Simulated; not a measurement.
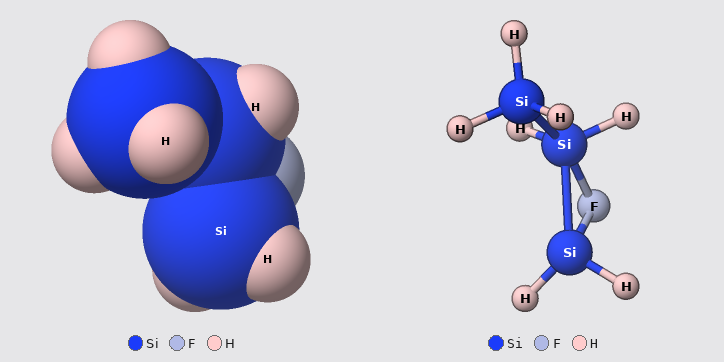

Simulated data, not a measurement (program: the program).

Both panels show the same species.

Geometry: start.

Description:

The molecule is FH₇Si₃. Coordination, clear cases only: 1 Si tetrahedral.

Run time: a run of the PBE0-D4/def2-SVP calculation behind this (11 atoms in its input) took 49 s on 4 threads of Arm Neoverse V2. The host was shared with other jobs. The program was a development build.
